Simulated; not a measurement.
# La on W(110): change of the work function

How does one ordered layer of La (top site) change the work function of W(110), and what dipole does each adsorbate carry?

Calculated with an electronic-structure code; plane-wave DFT, PBE, built-in PAW, in the first sound run; inputs show where later runs differ.

### 1. The starting structure

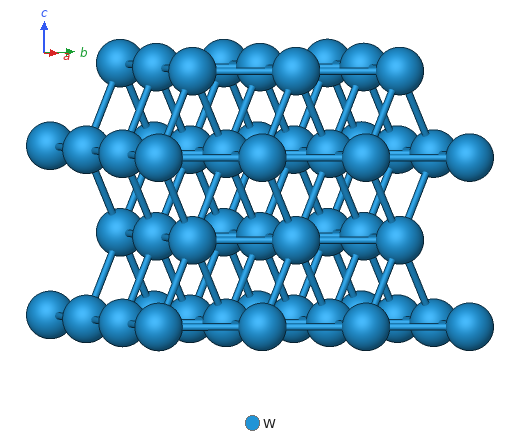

The cell as given, from the side, with the c axis up (tungsten blue). 3×3×1 cells are drawn. Some periodic images of atoms are drawn too.

The cell holds 4 atoms: 4 W. Its edges and angles: a = 2.737 Å, b = 2.737 Å, c = 24.703 Å, α = 90.0°, β = 90.0°, γ = 70.5°. Vacuum lies along c.

As a file:

```cif
data_structure
_symmetry_space_group_name_H-M 'P 1'
_symmetry_Int_Tables_number 1
_cell_length_a 2.7366
_cell_length_b 2.7366
_cell_length_c 24.7034
_cell_angle_alpha 90.000
_cell_angle_beta 90.000
_cell_angle_gamma 70.529
_cell_volume 174.43
loop_
_atom_site_label
_atom_site_type_symbol
_atom_site_fract_x
_atom_site_fract_y
_atom_site_fract_z
_atom_site_occupancy
W1 W 0.00000 0.00000 0.36432 1
W2 W 0.50000 0.50000 0.45477 1
W3 W 0.00000 0.00000 0.54523 1
W4 W 0.50000 0.50000 0.63568 1
```

### 2. The clean slab

The bare slab comes first, as the zero from which every change is counted. The two lowest layers are held at bulk places and the upper ones relax. The dipole correction removes the false field that a one-sided slab makes across the periodic vacuum, so each face gets a flat vacuum level of its own.

Contents of input.yaml:

```yaml
crystal:
  lattice:
    - [2.2344574285, -1.58, 0.0]
    - [2.2344574285, 1.58, 0.0]
    - [0.0, 0.0, 24.7033722856]
  atoms:
    - { symbol: W, position: [0.0, 0.0, 0.3643227287] }
    - { symbol: W, position: [0.5, 0.5, 0.4547742429] }
    - { symbol: W, position: [0.0, 0.0, 0.5452257571] }
    - { symbol: W, position: [0.5, 0.5, 0.6356772713] }
kpoints:
  mp_grid: { grid: [12, 12, 1] }
hamiltonian:
  xc: pbe
scf:
  occupations: { method: fermi_dirac, width: 0.1 }
  convergence: { dr2_threshold: 1.0e-08 }
efield:
  axis: 3
  dipole_correction: true
  ramp_position: 0.97
  ramp_width: 0.06
relax:
  f_tol: 0.02
  max_steps: 60
  constraints: [{ sites: [0, 1] }]
output:
  write_potential: true
  write_density: true
  volumetric_format: npy
```

On the command line:

```bash
dft run input.yaml --threads 4 --pin off --max-ram 6144MiB --backend cpu --events-out ev --progress --plain --runs-dir out
```

Numbers of over 12 decimals in the logs are rounded to 6 here.

The log of the run:

```text
Engine: dft, aarch64-unknown-linux-gnu
Pseudopotentials: kind: paw
Pseudopotential: W, paw, valence charge 14, recommended cutoff 420 eV (normal), W.paw
Functional definition: PBE
  parameter kappa = 0.804
  parameter beta = 0.066725
  exchange = pbe_x(kappa = kappa, mu = beta*pi^2/3)
  correlation = pbe_c(beta = beta)
Crystal: 4 atoms, lattice volume = 174.428 Å³
Basis set: ecut = 420 eV, 3461 PW (Γ), exchange–correlation on 40×40×360 points (8 copies of the dense FFT grid, shifted against one another)
Bands: 34, of which v1, the nominal top of the filled ones, is band 28 counted from 1 (27 counted from 0)
Symmetry: 4 space group operations
k-points: 43 of 144
Non-local potential: W, projectors of the file, l = 0: 3, l = 1: 2, l = 2: 2, l = 3: 1
PAW form: soft (Blöchl's): semilocal exchange-correlation on the pseudo side does not see the compensation charge
PAW one-centre angular grid: W, 590 points (default); XC on 64 Gauss nodes
Initial density: superposition of atomic densities (neutral atoms: chi_scale 0, normalization atom), corrected by the library's trained network
Initial wavefunctions: pseudopotential atomic-orbital guess
Functional: x = pbe(κ = 0.804, μ = 0.219515), c = pbe(β = 0.066725)
SCF iter   1: F=—  HF=-41536.547941 eV  |F-HF|=—  |Δ(HF+E_count)|=         —  Δρ=9.69e-3  dr2=1.99e0  ethr=1.77e-3  p=0.000 e·Å  D=4.83e-14 V/Å  ΔV_dip=-0.00 eV  dr2_dipole=2.75e-7  V_vac-E_F(+/−)=5.06/5.06 eV  ⟨swp⟩=7.9  Hψ=15776  notcnv=0  defer=16
efield: sawtooth ramp at fractional position 0.9700 (set: `efield.ramp_position`, or a place that a band, a saddle search or an elastic batch's reference lends), width 0.0600; the density the first Hamiltonian is built on has a dipole p = 0.000 e·Å; the dipole correction subtracts the counter field D = 4.83e-14 V/Å, which shifts the + side's vacuum level by -0.00 eV against the − side's; the planar-averaged density in the ramp window peaks in size at 1.1e-5 e/Å³
automatic band count: the SCF goes on with 40 bands, as 34 were too few: the levels above may hold too much charge
preconditioner: auto → LDOS  [metal: Δε(μ)=0.044 eV  Ē_g=6.098 eV  σ=0.100 eV  W_gap=0.11  n_scr=16 (ndim 8)  ℏωp=13.8 eV  f_vac=0.562  D(μ)=3.18/eV (n_scr^D=14)  β→1.0]
SCF iter   2: F=—  HF=-41536.463454 eV  |F-HF|=—  |Δ(HF+E_count)|=   8.45e-2  Δρ=3.80e-3  dr2=1.53e-1  ethr=1.77e-3  p=-0.000 e·Å  D=-1.41e-5 V/Å  ΔV_dip=0.00 eV  dr2_dipole=9.40e-8  V_vac-E_F(+/−)=4.91/4.91 eV  ⟨swp⟩=2.0  Hψ=2409  notcnv=0  defer=46
SCF iter   3: F=—  HF=-41536.454051 eV  |F-HF|=—  |Δ(HF+E_count)|=   9.40e-3  Δρ=7.33e-4  dr2=4.77e-3  ethr=2.73e-4  p=-0.000 e·Å  D=-5.84e-6 V/Å  ΔV_dip=0.00 eV  dr2_dipole=2.39e-8  V_vac-E_F(+/−)=4.90/4.90 eV  ⟨swp⟩=1.9  Hψ=2195  notcnv=0  defer=48
SCF iter   4: F=—  HF=-41536.453645 eV  |F-HF|=—  |Δ(HF+E_count)|=   4.05e-4  Δρ=2.26e-4  dr2=2.83e-4  ethr=8.51e-6  p=-0.000 e·Å  D=-2.80e-6 V/Å  ΔV_dip=0.00 eV  dr2_dipole=3.72e-9  V_vac-E_F(+/−)=4.90/4.90 eV  ⟨swp⟩=2.2  Hψ=2210  notcnv=0  defer=48
SCF iter   5: F=—  HF=-41536.453613 eV  |F-HF|=—  |Δ(HF+E_count)|=   3.19e-5  Δρ=8.21e-5  dr2=9.88e-6  ethr=5.05e-7  p=-0.000 e·Å  D=-1.59e-6 V/Å  ΔV_dip=0.00 eV  dr2_dipole=4.22e-10  V_vac-E_F(+/−)=4.90/4.90 eV  ⟨swp⟩=2.8  Hψ=2489  notcnv=0  defer=48
SCF iter   6: F=—  HF=-41536.453677 eV  |F-HF|=—  |Δ(HF+E_count)|=   6.37e-5  Δρ=1.85e-5  dr2=1.78e-6  ethr=1.76e-8  p=-0.000 e·Å  D=-3.90e-7 V/Å  ΔV_dip=0.00 eV  dr2_dipole=1.89e-13  V_vac-E_F(+/−)=4.90/4.90 eV  ⟨swp⟩=3.0  Hψ=2817  notcnv=0  defer=46
SCF iter   7: F=—  HF=-41536.453677 eV  |F-HF|=—  |Δ(HF+E_count)|=   1.78e-7  Δρ=5.89e-6  dr2=9.96e-8  ethr=3.18e-9  p=-0.000 e·Å  D=-1.01e-7 V/Å  ΔV_dip=0.00 eV  dr2_dipole=4.45e-13  V_vac-E_F(+/−)=4.90/4.90 eV  ⟨swp⟩=2.1  Hψ=2209  notcnv=0  defer=46
SCF iter   8: F=—  HF=-41536.453677 eV  |F-HF|=—  |Δ(HF+E_count)|=   1.72e-7  Δρ=2.08e-6  dr2=1.13e-8  ethr=1.79e-11  p=-0.000 e·Å  D=-4.92e-8 V/Å  ΔV_dip=0.00 eV  dr2_dipole=1.60e-13  V_vac-E_F(+/−)=4.90/4.90 eV  ⟨swp⟩=12.3  Hψ=12544  notcnv=0
SCF iter   9: F=-41536.453677 eV  HF=-41536.453677 eV  |F-HF|=3.00e-9  |Δ(HF+E_count)|=   2.46e-9  Δρ=6.34e-7  dr2=1.01e-9  ethr=1.79e-11  p=-0.000 e·Å  D=-1.29e-8 V/Å  ΔV_dip=0.00 eV  dr2_dipole=2.00e-15  V_vac-E_F(+/−)=4.90/4.90 eV  ⟨swp⟩=10.8  Hψ=10717  notcnv=0
SCF 1 converged in 9 iterations: F = -41536.453677 eV  dr2 = 1.01e-9
  greatest PAW one-centre occupation: 1.000 electrons in one spin orbital (limit 2), on the W atom at site 0 (counted from 0), in its partial waves of l = 0
relax step   1: F+E_penalty+E_count = -41536.45367728 eV  Δ(F+E_penalty+E_count) = +0.000e0 eV  max|allowed force component| = 6.535e-1 eV/Å  Δτ_max = 0.0000 Å  (9 SCF iters, accepted)
Bands: 40, of which v1, the nominal top of the filled ones, is band 28 counted from 1 (27 counted from 0)
Initial density: handed on by an earlier stage of this run
Initial wavefunctions: those handed on with the density
iter 1 solved again at ethr=9.58e-4 eV; its pass at ethr=3.10e-3 eV (dr2=5.36e-1 eV) is discarded
SCF iter   1: F=—  HF=-41536.451066 eV  |F-HF|=—  |Δ(HF+E_count)|=         —  Δρ=7.55e-3  dr2=5.51e-1  ethr=9.58e-4  p=-0.000 e·Å  D=-4.95e-7 V/Å  ΔV_dip=0.00 eV  dr2_dipole=8.25e-2  V_vac-E_F(+/−)=4.92/4.92 eV  ⟨swp⟩=1.6  Hψ=6453  notcnv=0  defer=49
efield: sawtooth ramp at fractional position 0.9700 (set: `efield.ramp_position`, or a place that a band, a saddle search or an elastic batch's reference lends), width 0.0600; the density the first Hamiltonian is built on has a dipole p = -0.000 e·Å; the dipole correction subtracts the counter field D = -4.95e-7 V/Å, which shifts the + side's vacuum level by +0.00 eV against the − side's; the planar-averaged density in the ramp window peaks in size at 4.2e-6 e/Å³
preconditioner: auto → LDOS  [metal: Δε(μ)=0.008 eV  Ē_g=6.108 eV  σ=0.100 eV  W_gap=0.02  n_scr=16 (ndim 8)  ℏωp=13.8 eV  f_vac=0.561  D(μ)=3.03/eV (n_scr^D=12)  β→1.0]
SCF iter   2: F=—  HF=-41536.439070 eV  |F-HF|=—  |Δ(HF+E_count)|=   1.20e-2  Δρ=5.12e-3  dr2=1.98e-1  ethr=9.58e-4  p=0.007 e·Å  D=7.37e-3 V/Å  ΔV_dip=-0.18 eV  dr2_dipole=2.51e-3  V_vac-E_F(+/−)=4.72/4.90 eV  ⟨swp⟩=2.7  Hψ=2768  notcnv=0  defer=49
SCF iter   3: F=—  HF=-41536.411545 eV  |F-HF|=—  |Δ(HF+E_count)|=   2.75e-2  Δρ=1.14e-3  dr2=8.39e-3  ethr=3.53e-4  p=0.005 e·Å  D=5.11e-3 V/Å  ΔV_dip=-0.13 eV  dr2_dipole=6.86e-5  V_vac-E_F(+/−)=4.79/4.91 eV  ⟨swp⟩=2.4  Hψ=2949  notcnv=0  defer=49
[...]
SCF iter   4: F=—  HF=-41536.466251 eV  |F-HF|=—  |Δ(HF+E_count)|=   1.02e-3  Δρ=1.79e-4  dr2=1.18e-4  ethr=9.14e-6  p=0.004 e·Å  D=3.68e-3 V/Å  ΔV_dip=-0.09 eV  dr2_dipole=5.75e-7  V_vac-E_F(+/−)=4.81/4.90 eV  ⟨swp⟩=2.5  Hψ=2483  notcnv=0  defer=49
SCF iter   5: F=—  HF=-41536.466259 eV  |F-HF|=—  |Δ(HF+E_count)|=   8.38e-6  Δρ=5.43e-5  dr2=8.97e-6  ethr=2.11e-7  p=0.003 e·Å  D=3.19e-3 V/Å  ΔV_dip=-0.08 eV  dr2_dipole=8.65e-7  V_vac-E_F(+/−)=4.82/4.90 eV  ⟨swp⟩=2.2  Hψ=2723  notcnv=0  defer=49
SCF iter   6: F=—  HF=-41536.466316 eV  |F-HF|=—  |Δ(HF+E_count)|=   5.67e-5  Δρ=1.68e-5  dr2=2.41e-6  ethr=1.60e-8  p=0.003 e·Å  D=2.93e-3 V/Å  ΔV_dip=-0.07 eV  dr2_dipole=2.51e-8  V_vac-E_F(+/−)=4.83/4.90 eV  ⟨swp⟩=2.8  Hψ=3011  notcnv=0  defer=49
SCF iter   7: F=—  HF=-41536.466316 eV  |F-HF|=—  |Δ(HF+E_count)|=   9.86e-8  Δρ=6.68e-6  dr2=1.22e-7  ethr=4.30e-9  p=0.003 e·Å  D=2.81e-3 V/Å  ΔV_dip=-0.07 eV  dr2_dipole=1.62e-9  V_vac-E_F(+/−)=4.83/4.90 eV  ⟨swp⟩=2.0  Hψ=2145  notcnv=0  defer=49
SCF iter   8: F=—  HF=-41536.466316 eV  |F-HF|=—  |Δ(HF+E_count)|=   1.35e-7  Δρ=2.67e-6  dr2=2.97e-8  ethr=2.18e-10  p=0.003 e·Å  D=2.77e-3 V/Å  ΔV_dip=-0.07 eV  dr2_dipole=8.21e-10  V_vac-E_F(+/−)=4.83/4.90 eV  ⟨swp⟩=3.0  Hψ=3074  notcnv=0  defer=49
SCF iter   9: F=-41536.466316 eV  HF=-41536.466316 eV  |F-HF|=3.78e-9  |Δ(HF+E_count)|=   1.99e-8  Δρ=7.34e-7  dr2=1.32e-9  ethr=1.79e-11  p=0.003 e·Å  D=2.76e-3 V/Å  ΔV_dip=-0.07 eV  dr2_dipole=4.87e-13  V_vac-E_F(+/−)=4.83/4.90 eV  ⟨swp⟩=11.2  Hψ=11212  notcnv=0
SCF 3 converged in 9 iterations: F = -41536.466316 eV  dr2 = 1.32e-9
relax step   3: F+E_penalty+E_count = -41536.46631625 eV  Δ(F+E_penalty+E_count) = -1.264e-2 eV  max|allowed force component| = 9.000e-2 eV/Å  Δτ_max = 0.0345 Å  (9 SCF iters, accepted)
SCF iter   1: F=—  HF=-41536.467007 eV  |F-HF|=—  |Δ(HF+E_count)|=         —  Δρ=7.95e-4  dr2=4.51e-3  ethr=1.73e-4  p=0.003 e·Å  D=2.76e-3 V/Å  ΔV_dip=-0.07 eV  dr2_dipole=5.29e-4  V_vac-E_F(+/−)=4.83/4.90 eV  ⟨swp⟩=2.1  Hψ=2956  notcnv=0  defer=49
efield: sawtooth ramp at fractional position 0.9700 (set: `efield.ramp_position`, or a place that a band, a saddle search or an elastic batch's reference lends), width 0.0600; the density the first Hamiltonian is built on has a dipole p = 0.003 e·Å; the dipole correction subtracts the counter field D = 2.76e-3 V/Å, which shifts the + side's vacuum level by -0.07 eV against the − side's; the planar-averaged density in the ramp window peaks in size at 2.5e-6 e/Å³
preconditioner: auto → LDOS  [metal: Δε(μ)=0.042 eV  Ē_g=6.069 eV  σ=0.100 eV  W_gap=0.10  n_scr=16 (ndim 8)  ℏωp=13.8 eV  f_vac=0.561  D(μ)=3.08/eV (n_scr^D=14)  β→1.0]
SCF iter   2: F=—  HF=-41536.466780 eV  |F-HF|=—  |Δ(HF+E_count)|=   2.28e-4  Δρ=3.58e-4  dr2=1.22e-3  ethr=8.05e-6  p=0.002 e·Å  D=2.05e-3 V/Å  ΔV_dip=-0.05 eV  dr2_dipole=4.65e-5  V_vac-E_F(+/−)=4.85/4.90 eV  ⟨swp⟩=2.0  Hψ=2582  notcnv=0  defer=49
SCF iter   3: F=—  HF=-41536.466694 eV  |F-HF|=—  |Δ(HF+E_count)|=   8.63e-5  Δρ=1.37e-4  dr2=1.44e-4  ethr=2.17e-6  p=0.002 e·Å  D=2.31e-3 V/Å  ΔV_dip=-0.06 eV  dr2_dipole=1.26e-5  V_vac-E_F(+/−)=4.84/4.90 eV  ⟨swp⟩=2.0  Hψ=2277  notcnv=0  defer=49
SCF iter   4: F=—  HF=-41536.466671 eV  |F-HF|=—  |Δ(HF+E_count)|=   2.26e-5  Δρ=3.26e-5  dr2=6.82e-6  ethr=2.57e-7  p=0.002 e·Å  D=2.20e-3 V/Å  ΔV_dip=-0.05 eV  dr2_dipole=8.21e-7  V_vac-E_F(+/−)=4.84/4.90 eV  ⟨swp⟩=3.4  Hψ=3097  notcnv=0  defer=49
SCF iter   5: F=—  HF=-41536.466723 eV  |F-HF|=—  |Δ(HF+E_count)|=   5.19e-5  Δρ=1.10e-5  dr2=2.53e-7  ethr=1.22e-8  p=0.002 e·Å  D=2.19e-3 V/Å  ΔV_dip=-0.05 eV  dr2_dipole=5.45e-9  V_vac-E_F(+/−)=4.84/4.90 eV  ⟨swp⟩=2.5  Hψ=2375  notcnv=0  defer=49
SCF iter   6: F=—  HF=-41536.466723 eV  |F-HF|=—  |Δ(HF+E_count)|=   2.64e-7  Δρ=4.53e-6  dr2=3.51e-8  ethr=4.52e-10  p=0.002 e·Å  D=2.20e-3 V/Å  ΔV_dip=-0.05 eV  dr2_dipole=1.76e-10  V_vac-E_F(+/−)=4.84/4.90 eV  ⟨swp⟩=2.8  Hψ=3016  notcnv=0  defer=49
SCF iter   7: F=-41536.466723 eV  HF=-41536.466723 eV  |F-HF|=5.62e-9  |Δ(HF+E_count)|=   7.87e-8  Δρ=1.73e-6  dr2=9.37e-9  ethr=1.79e-11  p=0.002 e·Å  D=2.20e-3 V/Å  ΔV_dip=-0.05 eV  dr2_dipole=1.47e-12  V_vac-E_F(+/−)=4.84/4.90 eV  ⟨swp⟩=11.5  Hψ=11417  notcnv=0
SCF 4 converged in 7 iterations: F = -41536.466723 eV  dr2 = 9.37e-9
relax step   4: F+E_penalty+E_count = -41536.46672319 eV  Δ(F+E_penalty+E_count) = -4.069e-4 eV  max|allowed force component| = 1.129e-2 eV/Å  Δτ_max = 0.0139 Å  (7 SCF iters, accepted)
NSCF: frozen V_eff on 43 k-points
the band table was solved once a step of the walk had ended and its energy, with any forces and stress, was formed, with the checks that follow a solve (9077 applications of the Hamiltonian). They found nothing against the state; the energy, forces and stress were not computed again (output.eigenvalues in the input reference)
WARN: The output density's exchange-correlation potential varies sharply where the density is thin. Do not read a vacuum level from v_tot or v_xc, or from such a field of the output density. On a cell that repeats whose density bears no net charge and no dipole along the vacuum's axis use v_es (v_loc + v_h of the components); under efield.dipole_correction with no amplitude use v_es + v_field, which holds any externa [...]
SCF converged after 7 iterations
Free energy (F): -41536.466723 eV
Harris-Foulkes:  -41536.466723 eV  (|F-HF|=5.62e-9)
Internal energy: -41536.366955 eV  (E = F + TS)
E sigma→0 (E₀):  -41536.416839 eV
Entropy (-TS):   -0.099768 eV (-24.942 meV/atom)
Fermi energy:    5.203880 eV
Dipole field:    D = 0.002197 V/Å  (p = 0.002118 e·Å, saw-weighted, corrected)
Work function:   Φ+ = 4.8447 eV   Φ− = 4.8989 eV
Levels:          The Fermi level and band energies are counted from a zero that moves with the ramp; work functions are not
--- Per-component energies (eV) ---
  E_band       = -1291.057252
  E_kinetic    = 1792.505389
  E_local      = -71121.557986  (includes V_loc(G=0)·N_el)
  E_nonlocal   = 4.576205
  E_hartree    = 34741.224857
  E_xc         = -1063.352008
  E_vxc        = -949.335307  (∫ρ·V_xc dr)
  E_paw        = -34249.938996  (= ΣΔE_a)
  E_vpaw       = -499.704010  (= ΣTr[D̂ρ^β])
  E_aug_tail   = -0.000235  (compensation charges beyond the density's cutoff)
  E_efield     = 0.000002  (sawtooth field / dipole correction)
  E_vefield    = -0.001025  (∫n·V_field dr)
  E_ewald      = 28360.175817
  E_smearing   = -0.099768  (= −TS)
  E_closure    = 0.000000  (closes the sum)
  Σ components = -41536.466723   (vs F -41536.466723, Δ=0.00e0)
--- Forces (eV/Å), atoms counted from 1 ---
  atom   1  W      0.00000000     0.00000000     0.36117719
  atom   2  W      0.00000000    -0.00000000    -0.34159745
  atom   3  W      0.00000000    -0.00000000    -0.00830039
  atom   4  W      0.00000000    -0.00000000    -0.01129452
  max |Σ_I F_I| component: 1.52e-5 eV/Å
--- Band table (eV; the first three rows and the last of 43) ---
  k-point 0: bands = [... 24 lower, 3.7540, 3.7892, 3.9762, 4.5401, 4.8127, 5.7605, 6.0199, 6.9297, ... 8 higher]
  k-point 1: bands = [... 24 lower, 3.5720, 3.7614, 4.1231, 4.4811, 4.8136, 5.3411, 6.2452, 6.7515, ... 8 higher]
  k-point 2: bands = [... 24 lower, 3.3977, 3.5331, 3.9616, 4.3822, 4.9156, 5.2947, 6.6226, 6.6532, ... 8 higher]
  k-point 42: bands = [... 24 lower, 3.7933, 5.7375, 5.8442, 6.2645, 6.3571, 6.8712, 7.2505, 8.8378, ... 8 higher]
--- Relaxed structure (4 steps of the walk, 3 accepted, 0 SCFs on fresh bases) ---
  F+E_penalty+E_count = -41536.46672319 eV   max|allowed force component| = 1.129e-2 eV/Å
  atoms:
    - { symbol: W, position: [0.0, 0.0, 0.3643227287] }
    - { symbol: W, position: [0.5, 0.5, 0.4547742429] }
    - { symbol: W, position: [-6.653932873616286e-19, 6.653932873616286e-19, 0.546759] }
    - { symbol: W, position: [0.5, 0.5, 0.635499] }
```

Elapsed: 24 s, on 4 threads of Arm Neoverse V2, shared host; peak memory 0.71 GiB.

Step by step:

| step | energy less that of the first step (eV) | largest force component (eV/Å) |
| --- | --- | --- |
| 1 | 0.0000 | 0.6535 |
| 2 | 0.0440 | 1.3654 |
| 3 | -0.0126 | 0.0900 |
| 4 | -0.0130 | 0.0113 |

Relaxation step 2 was tried and not accepted.

The run keeps the 4 symmetry operations that it works with, so distortions that break them were not tested.

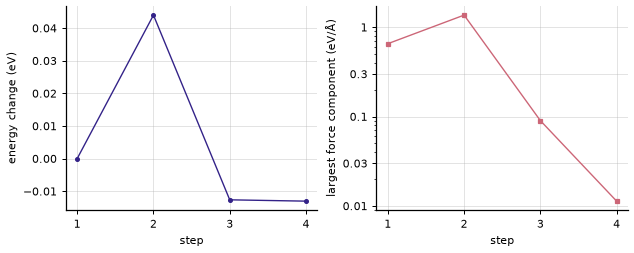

Energy and largest force along the relaxation.

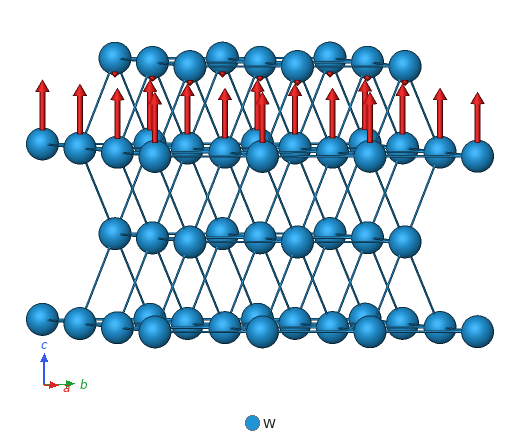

Displacements in the relaxation, exaggerated; the longest in the cell stands for 0.04 Å. 3×3×1 cells are drawn. Some periodic images of atoms are drawn too.

The atoms that moved most (Å):

| atom | dx | dy | dz | length |
| --- | --- | --- | --- | --- |
| W3 | 0.000 | 0.000 | 0.038 | 0.038 |

This step gave:

```
energy at zero smearing        : -41536.4168 eV
work function, upper face      : 4.845 eV
work function, lower face      : 4.899 eV
dipole along the normal        : 0.002118 e·Å
step between the vacuum levels : -0.05427 eV
```

Running mean over 2.234 Å of the planar mean; the ramp of the sawtooth is left out. Electron's electrostatic potential energy less the Fermi level against z:

| z (Å) | electron's electrostatic potential energy less the Fermi level (eV) |
| --- | --- |
| 4 | 4.90 |
| 6 | 4.75 |
| 8 | -5.75 |
| 10 | -12.6 |
| 12 | -12.5 |
| 14 | -13.0 |
| 16 | -11.5 |
| 18 | 4.06 |
| 20 | 4.84 |

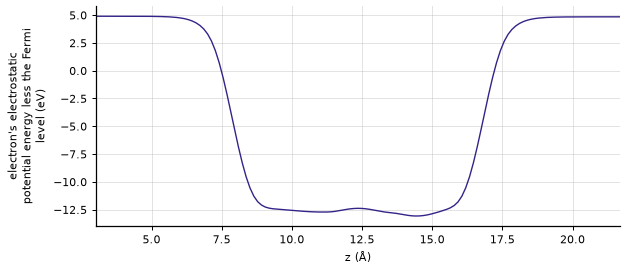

Electron's electrostatic potential energy less the Fermi level against z.

The relaxation took 4 steps and lowered the energy by 0.013 eV; the largest force on the free atoms ends at 0.011 eV/Å.

The work function of the upper face is 4.84 eV.

(Continued in part 2 of 5.)

[Logs are printed without paths, hosts, clocks, repeated set-up lines and the standing remarks that a program may print on its own settings, such as how far it seeks lower states.]

[Hosts, paths, dates, database ids (printed as entryN), source tags and the programs' standing remarks are cut or masked in the printed files.]

[Maps of the electrostatic potential energy from the program leave out the sawtooth potential of an applied field or a dipole correction, so their vacuum need not be flat; planar profiles and work functions include it.]
